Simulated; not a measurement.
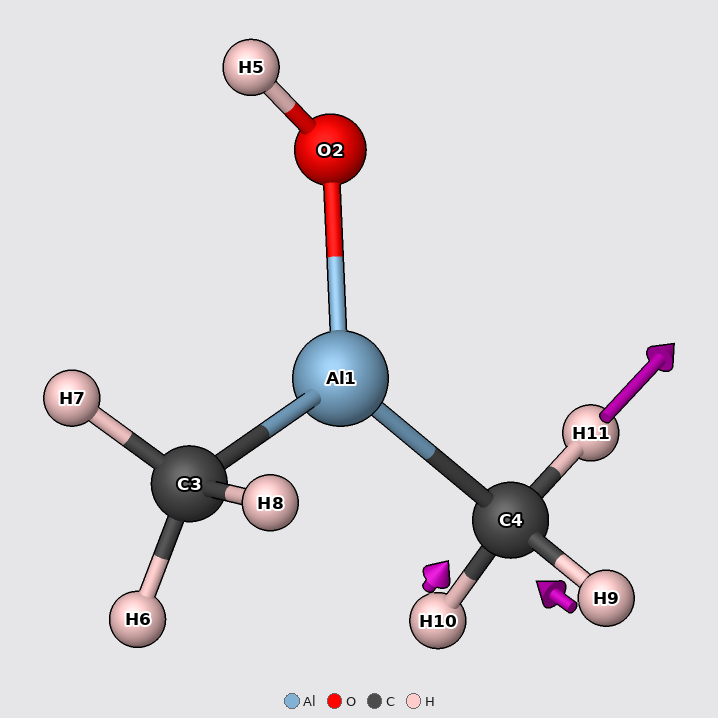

The arrows show one normal mode. Harmonic vibrations computed with RKS PBE0-D4/def2-TZVP at a stationary point of the same level.

Describe the motion.

Mostly C–H stretching.

At what wavenumber does it lie?

3135 cm⁻¹; it is mode 26 of 27 counted from the lowest.

Run time: the PBE0-D4/def2-TZVP vibrational analysis behind this (11 atoms in its input) took 45 s of wall time on 8 threads of Arm Neoverse V2. The host was shared, so the time is rough. The program was a development build.
